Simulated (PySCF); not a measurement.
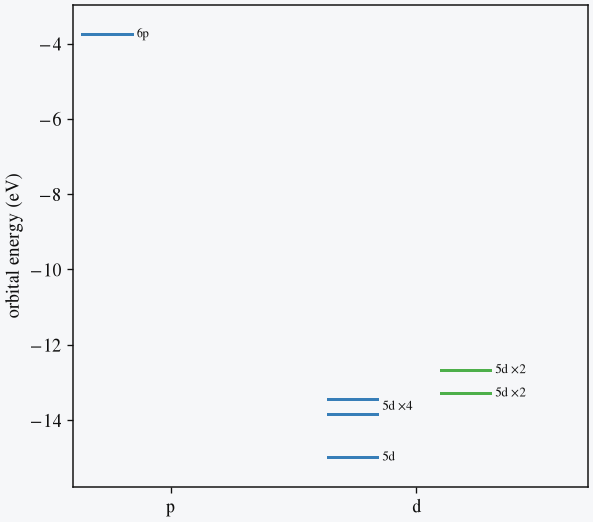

Figure 1. Orbital energies of the mean field, from the top down to −15.0 eV, by angular momentum, α spin at the left of each column and β at the right; ×n counts the orbitals under one label. The highest filled orbital is 6p α at −3.75 eV, the lowest empty one s α at −2.78 eV.

## Run report: Pt, atomic calculation

System: Pt, configuration 1s2 2s2 2p6 3s2 3p6 3d10 4s2 4p6 4d10 4f14 5s2 5p6 5d9 6p1, multiplicity 3.
Method: unrestricted HF, aug-cc-pVQZ-PP with ECP60, scalar-relativistic core potential (PySCF).

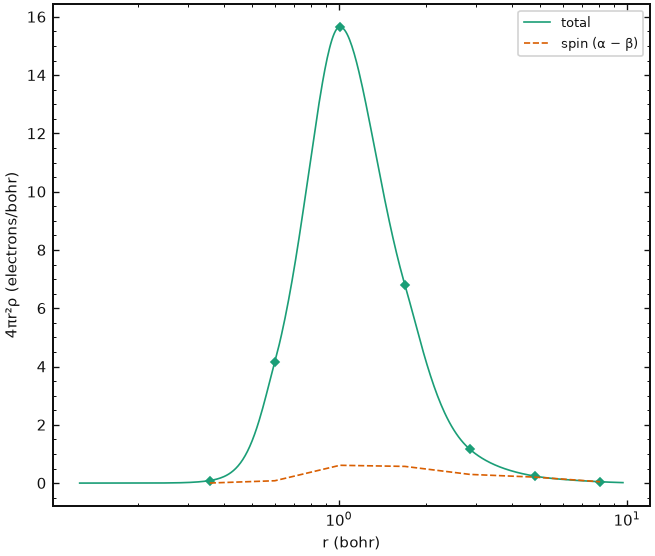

Figure 2. Spherically averaged radial density 4πr²ρ of the mean field (valence electrons alone, under a core potential) and its spin part; markers are the stored points, which are sparse, and the line is a monotone interpolation between them. The largest stored value is 15.7 electrons/bohr at r = 1.0 bohr. Root-mean-square radii of the shells: 5s 1.04, 5p 1.20, 5d 1.80, 6p 5.22 bohr.

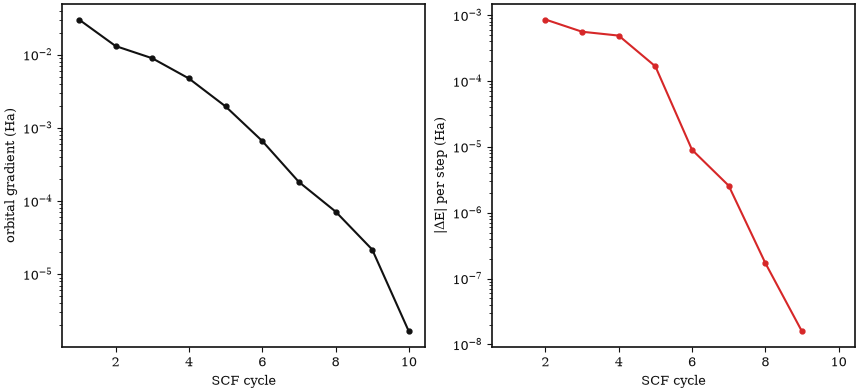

Figure 3. Convergence: orbital gradient and change of the energy from step to step (the smallest changes aren't drawn) against the SCF cycle. The residual falls at every step. It goes from 0.030 to 1.7×10⁻⁶ in 10 steps.

Input and output of the run follow.

Input file:
```python
from pyscf import gto, scf, dft, mp, cc
mol = gto.M(atom="Pt 0 0 0", charge=0, spin=2, symmetry="D2h",
            basis="aug-cc-pVQZ-PP",
            ecp="aug-cc-pVQZ-PP")
mf = scf.UHF(mol)
mf.irrep_nelec = {'Ag': (3, 2), 'B1g': (1, 1), 'B2g': (1, 1), 'B3g': (1, 1), 'B1u': (2, 1), 'B2u': (1, 1), 'B3u': (1, 1)}
mf.kernel()
```

The script is an equivalent of what the driver set up; the driver started from orbitals of its own, so the log can be shorter than this script's would be, and it computed the properties (radii, ⟨L²⟩, response) afterwards. It held the occupations shell by shell, which the script's counts by irreducible representation don't always enforce.

Log (extracts):
```
damping factor = 0
level_shift factor = 0
DIIS = <class 'pyscf.scf.diis.CDIIS'>
diis_start_cycle = 1
diis_space = 10
diis_damp = 0
SCF conv_tol = 1e-09
SCF conv_tol_grad = None
number electrons alpha = 10  beta = 8
cycle= 1 E= -118.367102564919  delta_E= -0.00585  |g|= 0.0302  |ddm|= 0.0576
cycle= 2 E= -118.367962906971  delta_E= -0.00086  |g|= 0.0131  |ddm|= 0.0339
cycle= 3 E= -118.368523750446  delta_E= -0.000561  |g|= 0.00892  |ddm|= 0.0349
cycle= 4 E= -118.369013795738  delta_E= -0.00049  |g|= 0.00472  |ddm|= 0.0491
cycle= 5 E= -118.369180931596  delta_E= -0.000167  |g|= 0.00196  |ddm|= 0.0418
cycle= 6 E= -118.369189960101  delta_E= -9.03e-06  |g|= 0.000661  |ddm|= 0.00845
cycle= 7 E= -118.369192537869  delta_E= -2.58e-06  |g|= 0.000182  |ddm|= 0.00726
cycle= 8 E= -118.369192709861  delta_E= -1.72e-07  |g|= 7.18e-05  |ddm|= 0.00248
cycle= 9 E= -118.369192725576  delta_E= -1.57e-08  |g|= 2.17e-05  |ddm|= 0.00092
cycle= 10 E= -118.369192725913  delta_E= -3.37e-10  |g|= 1.65e-06  |ddm|= 8.94e-05
converged SCF energy = -118.369192725913  <S^2> = 2.0026919  2S+1 = 3.0017941
```

Results in brief:

| quantity | value |
| --- | --- |
| outcome | converged |
| total energy (valence electrons, under a core potential) | −118.369193 hartree |
| ⟨S²⟩ | 2.003 |
| ⟨L²⟩ | 8.22 |
| SCF iterations | 10 |
| hardware | 1 CPU thread, shared host |
| CPU time | 93 s (integrals apart) |

Remarks:

This is not the ground configuration of the species. ⟨L²⟩ departs from that of the intended term, so the determinant mixes terms. To bear in mind: unstable response matrix: no polarizability.
